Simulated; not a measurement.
## Vibrations at Mg_Al-H in AlN (P6_3mc)

Aim: the vibrational modes that Mg_Al-H brings to AlN (P6_3mc) at charge 0. Model: a cell of 96 host atoms with 1 Mg put on a site of the host and 1 H added, relaxed beforehand.

Main program and level: unnamed code; plane-wave PAW DFT, r2SCAN; finite-displacement force constants among the atoms nearest to a defect, the others at rest.

**1. The structure**

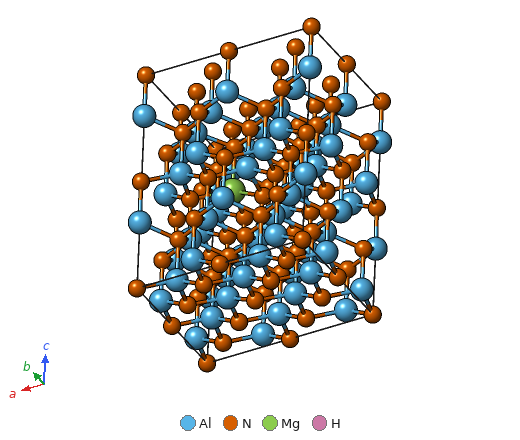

The starting structure, seen from a free direction (aluminium blue, nitrogen orange, magnesium green, hydrogen pink). H lies hidden behind other atoms in this view. Some periodic images of atoms are drawn too.

The cell holds 97 atoms: 47 Al, 48 N, 1 Mg and 1 H. Its edges and angles: a = 10.762 Å, b = 10.762 Å, c = 9.957 Å, α = 90.0°, β = 90.0°, γ = 120.0°. It derives from AlN (space group P6_3mc). Nearest the centre at fractional (0.500, 0.667, 0.440): N82 at 0.26 Å, H97 at 1.29 Å, Mg77 at 1.87 Å, Al76 at 2.00 Å, Al30 at 2.01 Å, Al73 at 2.05 Å, N79 at 3.08 Å, N33 at 3.08 Å.

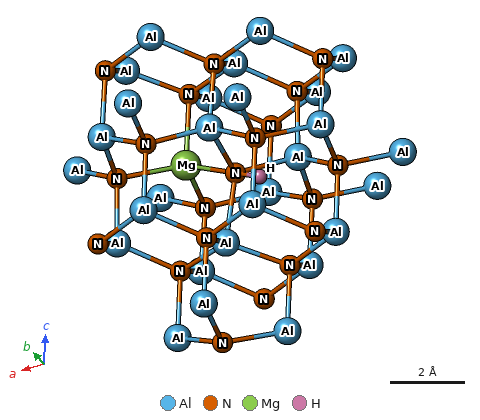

The atoms within 5 Å of the centre.

The cell's shortest repeat is 10.0 Å.

**2. Vibrational modes, charge 0**

Forces under small displacements give the force constants. A mode that lives on the defect needs only the atoms around it, at up to six displacements each.

The 5 atoms nearest to the defect's starting centre are displaced in turn, the others stay at rest.

The choice cuts a shell of neighbours at 2.05 Å, so modes on the outermost atoms depend on the cut, which can also split degenerate modes.

File phon.q0/input.yaml:

```yaml
crystal:
  lattice:
    - [9.32022092, 5.38103206, 0.0]
    - [-9.32022092, 5.38103206, 0.0]
    - [0.0, 0.0, 9.95690926]
  atoms:
    - { symbol: Al, position: [0.00051594358, 0.16631855958, 0.24894128857] }
    - { symbol: Al, position: [0.16704933445, -0.0007035483, 0.24874488348] }
    - { symbol: Al, position: [0.33388498772, 0.33204097004, 0.24835392102] }
    - { symbol: Al, position: [-0.00017887778, 0.33307508472, 0.49917103197] }
    - { symbol: Al, position: [0.16639166916, 0.16425866699, 0.49854965456] }
    - { symbol: Al, position: [0.33300951947, -0.00055243036, 0.49917138539] }
    - { symbol: "N", position: [0.00021714644, 0.3325711821, 0.18915460199] }
    - { symbol: "N", position: [0.16688070414, 0.16591792317, 0.18974476436] }
    - { symbol: "N", position: [0.33390833114, -5.049784e-05, 0.18915386483] }
    - { symbol: "N", position: [0.00271859379, 0.16938548129, 0.43963856352] }
    - { symbol: "N", position: [0.16837349913, -0.00040523557, 0.43935751357] }
    - { symbol: "N", position: [0.33382033885, 0.33093707473, 0.43979351016] }
    - { symbol: Al, position: [0.00072502621, 0.16649338694, 0.74872711491] }
    - { symbol: Al, position: [0.1663654131, -0.00093105624, 0.74850774157] }
    - { symbol: Al, position: [0.33399515357, 0.33137446636, 0.749815314] }
    - { symbol: Al, position: [-0.0001725523, 0.33244617121, 0.99854735959] }
    - { symbol: Al, position: [0.16681374358, 0.16577923035, 0.99894600342] }
    - { symbol: Al, position: [0.33364223331, 7.389354e-05, 0.99854587155] }
    - { symbol: "N", position: [0.00058114521, 0.33336663075, 0.6898327011] }
    - { symbol: "N", position: [0.16711123407, 0.16614326481, 0.68933230117] }
    - { symbol: "N", position: [0.33347733066, -0.00084361066, 0.68983341973] }
    - { symbol: "N", position: [0.00099037534, 0.166765183, 0.93933395354] }
    - { symbol: "N", position: [0.16738674685, -0.00011334136, 0.93915585759] }
    - { symbol: "N", position: [0.33353753974, 0.33223488635, 0.93970838575] }
    - { symbol: Al, position: [0.00024200125, 0.66625742901, 0.24863471643] }
    - { symbol: Al, position: [0.1657179668, 0.49824828939, 0.24770501536] }
    - { symbol: Al, position: [0.33372917594, 0.83427029253, 0.24770320197] }
    - { symbol: Al, position: [-0.00043360507, 0.83383838322, 0.49785861995] }
    - { symbol: Al, position: [0.16500984778, 0.66626203263, 0.49980473008] }
    - { symbol: Al, position: [0.32527805521, 0.48779345292, 0.50484478068] }
    - { symbol: "N", position: [0.00188252753, 0.83297555062, 0.18832693206] }
    - { symbol: "N", position: [0.16775075352, 0.66625691284, 0.19021326268] }
    - { symbol: "N", position: [0.33271622284, 0.49815999695, 0.18854261148] }
    - { symbol: "N", position: [-9.503978e-05, 0.66625950822, 0.43947708771] }
    - { symbol: "N", position: [0.1671545436, 0.49974757337, 0.43993805723] }
    - { symbol: "N", position: [0.33367354249, 0.83277659923, 0.43993752455] }
    - { symbol: Al, position: [-0.00064553015, 0.66626012048, 0.74827774314] }
    - { symbol: Al, position: [0.16594207507, 0.49959890172, 0.74990389248] }
    - { symbol: Al, position: [0.33260561762, 0.83292312835, 0.74990394802] }
    - { symbol: Al, position: [0.00096511419, 0.83311943149, 0.99834174349] }
    - { symbol: Al, position: [0.16663498374, 0.6662592738, 0.99911681157] }
    - { symbol: Al, position: [0.33199251895, 0.49781600691, 0.99814072362] }
    - { symbol: "N", position: [1.77931e-06, 0.83295149394, 0.68936300055] }
    - { symbol: "N", position: [0.16686955445, 0.66625986992, 0.6899973189] }
    - { symbol: "N", position: [0.33331931727, 0.49895127207, 0.69211126014] }
    - { symbol: "N", position: [0.00058317328, 0.66625939444, 0.93906735031] }
    - { symbol: "N", position: [0.16642554391, 0.49953474152, 0.93999627722] }
    - { symbol: "N", position: [0.33315444511, 0.83298528979, 0.93999643657] }
    - { symbol: Al, position: [0.50045569797, 0.16620071001, 0.2489412832] }
    - { symbol: Al, position: [0.6681025284, 0.00047657928, 0.24835323399] }
    - { symbol: Al, position: [0.83401011516, 0.33321981847, 0.24874343168] }
    - { symbol: Al, position: [0.50163229665, 0.33083903161, 0.49847177067] }
    - { symbol: Al, position: [0.66838956889, 0.16826264971, 0.49854947815] }
    - { symbol: Al, position: [0.8370557774, 0.00168943343, 0.49847147923] }
    - { symbol: "N", position: [0.49942204533, 0.33169877668, 0.18850659771] }
    - { symbol: "N", position: [0.66721754113, 0.16659489436, 0.18974412089] }
    - { symbol: "N", position: [0.83398631656, 0.00082133281, 0.18850675411] }
    - { symbol: "N", position: [0.49959147925, 0.16314117274, 0.4396385545] }
    - { symbol: "N", position: [0.6691439219, 0.00158897856, 0.43979305338] }
    - { symbol: "N", position: [0.83503674995, 0.33292325198, 0.43935659527] }
    - { symbol: Al, position: [0.50049171055, 0.16602957924, 0.74872712384] }
    - { symbol: Al, position: [0.66888062809, 0.00114643703, 0.74981603998] }
    - { symbol: Al, position: [0.83355692351, 0.33344925329, 0.7485082251] }
    - { symbol: Al, position: [0.50049515065, 0.33234123306, 0.99861783562] }
    - { symbol: Al, position: [0.66729138154, 0.16673780723, 0.99894564303] }
    - { symbol: Al, position: [0.83441434487, 0.00017919299, 0.99861736183] }
    - { symbol: "N", position: [0.50001267786, 0.33200103727, 0.68976292492] }
    - { symbol: "N", position: [0.66722433605, 0.16637274932, 0.68933184764] }
    - { symbol: "N", position: [0.83427512247, 0.00052446006, 0.68976375031] }
    - { symbol: "N", position: [0.50048358693, 0.16575528037, 0.93933342001] }
    - { symbol: "N", position: [0.66755856146, 0.00028375216, 0.93970858599] }
    - { symbol: "N", position: [0.83376180558, 0.33263103265, 0.93915630946] }
    - { symbol: Al, position: [0.50256250099, 0.66625849977, 0.23406467743] }
    - { symbol: Al, position: [0.66750709488, 0.49716068509, 0.24880490384] }
    - { symbol: Al, position: [0.8366048239, 0.83535525125, 0.24880371353] }
    - { symbol: Al, position: [0.50374833563, 0.84472994136, 0.50484469321] }
    - { symbol: Mg, position: [0.6657528167, 0.66626161582, 0.49549818722] }
    - { symbol: Al, position: [0.83199177205, 0.49868184118, 0.49786054015] }
    - { symbol: "N", position: [0.50081561213, 0.83435714344, 0.18854211224] }
    - { symbol: "N", position: [0.66940333098, 0.66625788379, 0.18949115334] }
    - { symbol: "N", position: [0.83516148954, 0.49954179925, 0.18832553757] }
    - { symbol: "N", position: [0.47752265828, 0.6662605109, 0.42997790052] }
    - { symbol: "N", position: [0.66531741006, 0.48838613025, 0.43515560261] }
    - { symbol: "N", position: [0.84318938618, 0.84414030921, 0.43515446717] }
    - { symbol: Al, position: [0.50074925489, 0.66625972258, 0.75298580768] }
    - { symbol: Al, position: [0.66647319236, 0.50029979341, 0.7488060963] }
    - { symbol: Al, position: [0.83243487696, 0.83222379107, 0.74880714116] }
    - { symbol: Al, position: [0.50043599798, 0.83469928858, 0.99814064992] }
    - { symbol: Al, position: [0.66884254507, 0.66625693954, 0.99623555746] }
    - { symbol: Al, position: [0.83410490188, 0.49939916294, 0.99834016013] }
    - { symbol: "N", position: [0.50062941484, 0.83357076625, 0.69211103217] }
    - { symbol: "N", position: [0.66465922704, 0.66626198347, 0.70021054066] }
    - { symbol: "N", position: [0.83331457278, 0.49956920506, 0.68936443944] }
    - { symbol: "N", position: [0.4990477999, 0.66625579726, 0.94408160263] }
    - { symbol: "N", position: [0.66709919243, 0.49819533444, 0.94043871387] }
    - { symbol: "N", position: [0.8351609884, 0.83431969639, 0.94044056251] }
    - { symbol: H, position: [0.38649211231, 0.6662609455, 0.39871132956] }
  host:
    repeats: [2, 2, 2]
    atoms:
      - { symbol: Al, position: [0.0, 0.33333333, 0.49718242] }
      - { symbol: Al, position: [0.33333333, 0.0, 0.49718242] }
      # ... 10 more atoms of the perfect host
basis:
  ecutwfc: 500
  xc_grid: 2
hamiltonian:
  xc: r2scan
kpoints:
  mp_grid: { grid: [1, 1, 1] }
scf:
  occupations: { method: fermi_dirac, width: 0.01 }
  max_iter: 60
output: {}
checkpoint:
  read: "../q0.relax_smeared.run"
  write: "../phon.q0.run"
  compress: false
  write_wavefunctions: false
  write_every: 100000
phonons:
  supercell: [1, 1, 1]
  displaced_sites: [29, 75, 76, 81, 96]
```

The run is started by

```
> dft run input.yaml --threads 4 --pin off --max-ram 7536MiB --backend cpu --events-out ev --progress --plain --runs-dir out
```

Numbers of over 12 decimals in the logs are rounded to 6 here.

The log of the run:

```text
[... repeated set-up lines and file paths are left out, and long positions are rounded to six places ...]
Warning: the atoms were moved onto the symmetric positions of the space group found under crystal.symmetry.tolerance 1.0e-5 (fractional; [...]
Warning: basis.xc_grid 2: finite-displacement phonons take 5 at the least, and a number is run as typed, so the frequencies can be off [figures from the program's tests cut]
Warning: checkpoint.read: the run can stay near the saved state's solution: 72 site(s) moved relative to the saved geometry (max |Δs| = 4.235e-6 fractional); [...]
Engine: dft, x86_64-unknown-linux-gnu
Pseudopotentials: kind: paw
Pseudopotential: Al, paw, valence charge 3, recommended cutoff 500 eV (meta_gga), Al.paw
Pseudopotential: N, paw, valence charge 5, recommended cutoff 500 eV (meta_gga), N.paw
Pseudopotential: Mg, paw, valence charge 10, recommended cutoff 500 eV (meta_gga), Mg.paw
Pseudopotential: H, paw, valence charge 1, recommended cutoff 500 eV (meta_gga), H.paw
Functional definition: r2SCAN
  parameter k0 = 0.174
  parameter k1 = 0.065
  parameter a1 = 4.9479
  exchange = r2scan_x(k0 = k0, k1 = k1, a1 = a1)
  correlation = r2scan_c
Crystal: 97 atoms, lattice volume = 998.726 Å³
Basis set: ecut = 500 eV, 25387 PW (Γ), exchange–correlation on 160×160×150 points (8 copies of the dense FFT grid, shifted against one another)
Bands: 293, of which v1, the nominal top of the filled ones, is band 196 counted from 1 (195 counted from 0)
Symmetry: 2 space group operations
k-points: 1
Non-local potential: Al, projectors of the file, l = 0: 2, l = 1: 2, l = 2: 1
Non-local potential: N, projectors of the file, l = 0: 2, l = 1: 2, l = 2: 1
Non-local potential: Mg, projectors of the file, l = 0: 3, l = 1: 2, l = 2: 1
Non-local potential: H, projectors of the file, l = 0: 2, l = 1: 1
PAW form: soft (Blöchl's): semilocal exchange-correlation on the pseudo side does not see the compensation charge
PAW frozen core: Al, regenerated for the run's functional (the file was generated under x = pbe(κ = 0.804, μ = 0.219515), c = pbe(β = 0.066725))
PAW frozen core: N, regenerated for the run's functional (the file was generated under x = pbe(κ = 0.804, μ = 0.219515), c = pbe(β = 0.066725))
PAW frozen core: Mg, regenerated for the run's functional (the file was generated under x = pbe(κ = 0.804, μ = 0.219515), c = pbe(β = 0.066725))
PAW one-centre angular grid: Al, 302 points (default); XC on 160 Gauss nodes
PAW one-centre angular grid: N, 302 points (default); XC on 160 Gauss nodes
PAW one-centre angular grid: Mg, 302 points (default); XC on 224 Gauss nodes
PAW one-centre angular grid: H, 302 points (default); XC on 160 Gauss nodes
[...]
Harris-Foulkes:  -45966.386151 eV  (|F-HF|=2.18e-11)
Internal energy: -45966.386151 eV  (E = F + TS)
E sigma→0 (E₀):  -45966.386151 eV
Fermi energy:    9.432136 eV
--- Per-component energies (eV) ---
  E_band       = 224.251943
  E_kinetic    = 7790.831791
  E_local      = -12614.512172  (includes V_loc(G=0)·N_el)
  E_nonlocal   = 2694.008321
  E_hartree    = 4481.681594
  E_xc         = -4750.459908
  E_vxc        = -5749.351594  (∫ρ·V_xc dr)
  E_paw        = -28742.637874  (= ΣΔE_a)
  E_vpaw       = -1169.576923  (= ΣTr[D̂ρ^β])
  E_aug_tail   = 0.000442  (compensation charges beyond the density's cutoff)
  E_vtau       = 309.488832  (kinetic-family band-sum trace: ∫τ·v_τ [+ j·A + Jᵃ·Aᵃ] dr)
  E_ewald      = -14821.027956
  E_core_change = -4.270386  (= ΣΔE_core)
  E_smearing   = -0.000000  (= −TS)
  E_closure    = 0.000000  (closes the sum)
  Σ components = -45966.386151   (vs F -45966.386151, Δ=0.00e0)
--- Forces (eV/Å), atoms counted from 1 ---
  atom   1  Al    -0.00002938     0.00021420    -0.00014763
  atom   2  Al    -0.00002963    -0.00012162    -0.00001224
  [... 27 atoms left out ...]
  atom  30  Al     0.00077160    -0.00195020     0.00261456
  [... 2 atoms left out ...]
  atom  33  N     -0.00051739     0.00054722     0.00063709
  [... 39 atoms left out ...]
  atom  73  Al     0.00051488     0.00029726    -0.00250657
  [... 2 atoms left out ...]
  atom  76  Al    -0.00130312     0.00164333     0.00261456
  atom  77  Mg     0.00090292     0.00052130    -0.00010872
  [... 1 atom left out ...]
  atom  79  N      0.00021522    -0.00072168     0.00063709
  atom  80  N     -0.00024884    -0.00014367     0.00170712
  [... 1 atom left out ...]
  atom  82  N      0.00423946     0.00244765    -0.00054634
  [... 8 atoms left out ...]
  atom  91  N     -0.00065683    -0.00010409    -0.00068734
  [... 5 atoms left out ...]
  atom  97  H     -0.00555808    -0.00320896    -0.00155060
  max |Σ_I F_I| component: 8.78e-3 eV/Å
--- Band table (eV) ---
  k-point 0: bands = ["-68.3615", "-33.5257", "-33.4607", "-33.4472", [... 285 left out ...] "18.3664", "18.5459", "18.5788", "18.6109"]
--- Phonons: 18 displaced members + reference (amplitude 0.0025 Å, Σ member SCF iterations 111) ---
  symmetry images taken by strict's conditions (phonons.symmetry_images: auto; settled by no image being taken that strict refuses)
  force constants formed among 5 of 97 sites (Al 29, Al 75, Mg 76, N 81, H 96); the other 92 at rest. The modes move the named sites alone.
  the frequencies, the zero-point energy and the sums are of the block with the acoustic sum rule laid on its rows. Row sums over every site: 4.5e-1 eV/Å² at the most
  transpose residual: 3.4e-3 eV/Å²
  largest component of a force at the reference: 5.6e-3 eV/Å on a named site, 2.5e-3 eV/Å on a site at rest
  frequencies among the named sites at Γ of the cell (cm⁻¹): 308.10 332.37 378.90 419.63 434.38 445.28 450.63 485.22 494.30 532.72 591.15 629.45 983.71 994.80 3285.31
  unstable modes among the named sites: 0
  frequencies as built, with no sum rule (cm⁻¹): 308.73 331.55 381.51 419.37 431.76 443.13 449.93 483.27 492.97 532.79 589.19 630.00 984.46 994.97 3285.31
  zero-point energy: 0.667403 eV/cell   skipped modes (ω ≤ 0): 0
  not written: the harmonic force-constant file, the file of eigenvectors (these modes' are written with the force constants), the density of states and the dispersion, which are of every site
[key lines of the parts left out:]
SCF converged after 2 iterations
Free energy (F): -45966.386151 eV
```

It took 2.2 min on 4 threads of Intel Xeon Platinum 8488C (Sapphire Rapids), shared host; peak memory 1.8 GiB; 8.3 min of CPU time.

The column dr2 measures how far the density is from self-consistency, as an energy; F and HF (Harris–Foulkes) agree once it is small.

Frequencies (cm⁻¹): 308, 332, 379, 420, 434, 445, 451, 485, 494, 533, 591, 629, 984, 995, 3285.

The highest modes, neighbours within 0.3 cm⁻¹ together, with the atoms that hold the largest share of the mass-weighted motion:

```tsv
mode (cm⁻¹)	modes	mostly on	share
3285	1	H97	0.94
995	1	H97	0.93
984	1	H97	0.96
629	1	N82	0.81
591	1	N82	0.72
533	1	N82	0.49
494	1	2 Al atoms	0.85
485	1	2 Al atoms	0.96
451	1	2 Al atoms	0.62
445	1	2 Al atoms	0.85
434	1	2 Al atoms	0.67
420	1	Mg77	0.83
```

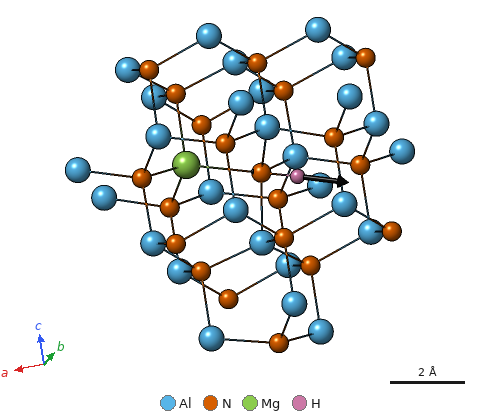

Displacements in the mode at 3285 cm⁻¹; arrows are exaggerated.

The same force constants with one atom's mass changed (harmonic; one of equivalent atoms and modes; a selection: the three modes with most weight on each atom were tried, and rows pass where the shift fits the atom's share). 0.113 u is the muon, whose zero-point motion makes the harmonic value poor.

```tsv
atom	mass (u)	new mass (u)	mode (cm⁻¹)	with the new mass (cm⁻¹)	old over new
H97	1.008	0.113	3285	9521	0.345
H97	1.008	0.113	995	2886	0.345
H97	1.008	0.113	984	2893	0.340
H97	1.008	2.014	3285	2398	1.370
H97	1.008	2.014	995	733	1.358
H97	1.008	2.014	984	716	1.373
H97	1.008	3.016	3285	2020	1.626
H97	1.008	3.016	995	632	1.573
H97	1.008	3.016	984	623	1.578
Mg77	24.305	25.983	420	408	1.029
Mg77	24.305	25.983	379	367	1.032
Mg77	24.305	25.983	308	299	1.029
N82	14.007	15.000	629	612	1.028
N82	14.007	15.000	591	577	1.024
N82	14.007	15.000	533	525	1.015
```

**3. What came out**

| Property | Result |
| --- | --- |
| atoms displaced | 5 |
| highest modes | 3285, 995, 984, 629 cm⁻¹ |
| highest mode lies on | H97, share 0.94 |

The highest mode among the displaced atoms lies at 3285 cm⁻¹, with a share of 0.94 on H97. More than 3 % above the host's highest zone-centre mode (900 cm⁻¹, from a linear-response run of the host's unit cell, which may be at another functional or a lower cutoff, so it is good to some per cent) lie 3285 cm⁻¹ (H97), 995 cm⁻¹ (H97), 984 cm⁻¹ (H97). A mode above the host's spectrum can't spread into the crystal, and holding atoms can only lower the highest mode, so that one is local unless the host has higher modes off the zone centre. In the relaxed cell the nearest neighbours of H97 are N82 at 1.03 Å, Al30 at 1.99 Å and Al76 at 1.99 Å. Deuterium moves the 3285 cm⁻¹ mode to 2398 cm⁻¹, a ratio of 1.370 against √2 = 1.414 for a hydrogen on a fixed wall. These values are harmonic: anharmonicity lowers a free stretch of hydrogen by some per cent, and for hydrogen in a short hydrogen bond or a bridge it is much larger. Limits: harmonic modes at zero temperature, the far atoms held, one cell of 97 atoms sampled at the zone centre, and r2SCAN's own bond lengths, which move frequencies by a few per cent. The run warns that the grid of the exchange–correlation energy is coarse for finite displacements.

[Logs are printed without paths, hosts, clocks, repeated set-up lines and the standing remarks that a program may print on its own settings, such as how far it seeks lower states.]

[Hosts, paths, dates, database ids (printed as entryN), source tags and the programs' standing remarks are cut or masked in the printed files.]

[For some hosts the program warned that the k-mesh of the response run may be too coarse for force constants and the static dielectric constant; such warnings are not shown here.]
